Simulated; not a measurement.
**C2H7InO2S (SMILES C[O][In]([SH])[O]C): density, localisation and related maps**

```yaml
atoms:
  - { symbol: C, position_ang: [0.7896, -1.9755, 1.8040] }
  - { symbol: O, position_ang: [1.2439, -1.8353, 0.4777] }
  - { symbol: In, position_ang: [0.6229, -0.3555, -0.6581] }
  - { symbol: S, position_ang: [1.4249, 0.0214, -2.8474] }
  - { symbol: O, position_ang: [-0.7708, 0.7747, 0.1827] }
  - { symbol: C, position_ang: [-1.3532, 1.8595, -0.4886] }
  - { symbol: H, position_ang: [1.3406, -1.3235, 2.4932] }
  - { symbol: H, position_ang: [0.9592, -3.0117, 2.1147] }
  - { symbol: H, position_ang: [-0.2791, -1.7593, 1.9225] }
  - { symbol: H, position_ang: [0.6187, 1.0855, -3.0113] }
  - { symbol: H, position_ang: [-2.1236, 2.2937, 0.1576] }
  - { symbol: H, position_ang: [-1.8420, 1.5700, -1.4297] }
  - { symbol: H, position_ang: [-0.6309, 2.6559, -0.7173] }
```

Geometry: PBE0-D4/def2-TZVP; core potentials replace the inner electrons of In.

Computed with RKS PBE0-D4/def2-TZVPP.

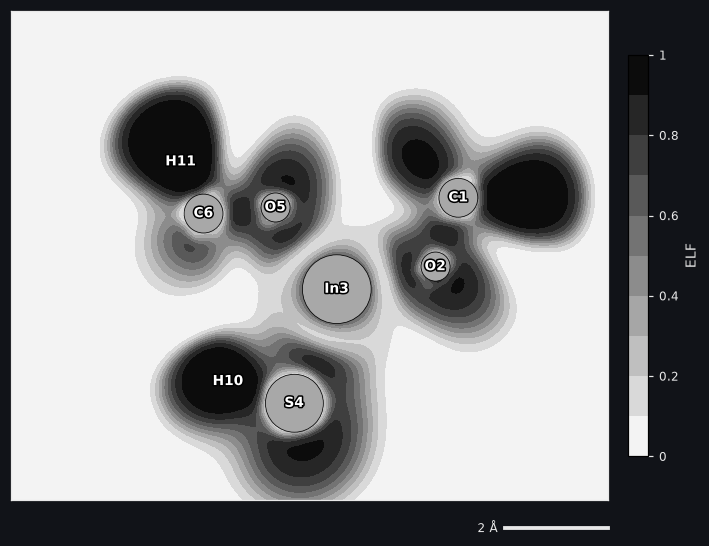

Figure 1. ELF on the plane of atoms In3, S4 and H10. Grey discs cover the atomic cores.

**Read the bonding off the picture.**

The section cuts through C, O, In, S and H sites.
C–O (1.40 Å): the ELF peaks at about 0.85 between the atoms: a polar covalent bond.
In–O (1.97 Å): the ELF peaks at about 0.80 in the valence shell of O, 0.6 Å from its nucleus, and drops to about 0.15 between the two atoms.
In–S (2.36 Å): the ELF peaks at about 0.85 in the valence shell of S, 0.9 Å from its nucleus, and drops to about 0.20 between the two atoms.
C–H (1.10 Å): the ELF climbs to about 1 towards the hydrogen, as it does in any bond to H: an ordinary covalent bond to hydrogen.
S–H (1.35 Å): the ELF climbs to about 1 towards the hydrogen.
The ELF also peaks beside S4, O2 and O5, away from the bonds: lone-pair regions.

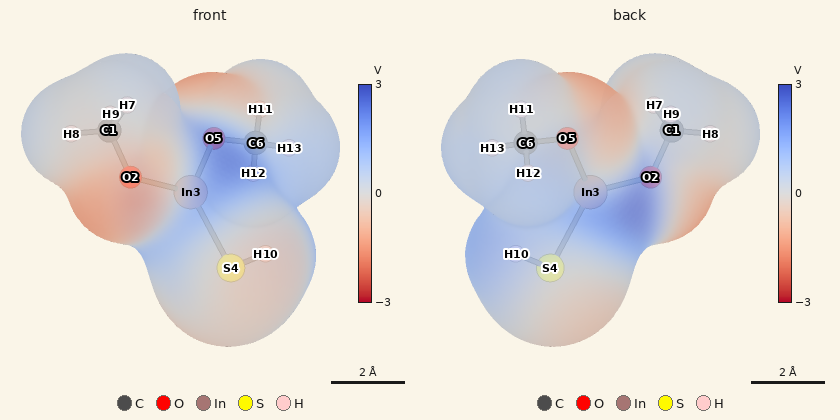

Figure 2. The electrostatic potential painted on the density surface at 0.001 e/bohr³, seen from the front and from behind; the colour scale runs from red (negative) to blue (positive).

**Which sites attract a positive test charge, and which a negative one?**

A positive charge is drawn to the negative regions and a negative charge to the positive ones. The most negative region (about −1.3 V) lies over O2, the most positive (about +2.1 V) over In3. O2 is a likely acceptor of a hydrogen bond.

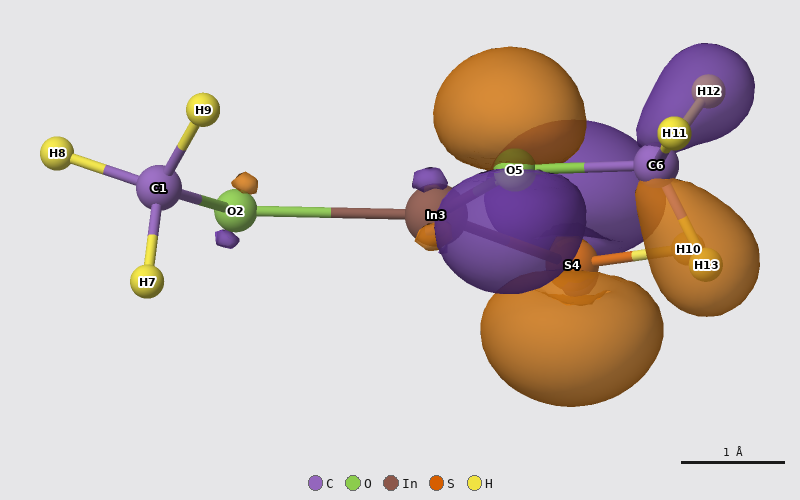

Figure 3. The HOMO−1 at ±0.15 Å⁻³ᐟ² (orange and purple are the two phases), seen from one side.

**What is the character of this orbital?**

It lies mainly on O5 (about 40 %), S4 (about 35 %), C6 (about 10 %) and In3 (about 5 %); largely a combination of lone pairs on O5 and S4. Its energy is −7.70 eV.

The PBE0-D4/def2-TZVPP single point behind this (13 atoms in its input) took 2.6 s of wall time on one NVIDIA H100 GPU, with 2 threads of AMD EPYC 7R13. Launch command: `dft run in.yaml --threads 2 --pin off --events-out ev --progress --plain --max-ram 22528MiB --backend cuda --devices 0, --max-vram 18GiB`. The host and GPU were shared with other jobs. The program was a development build.
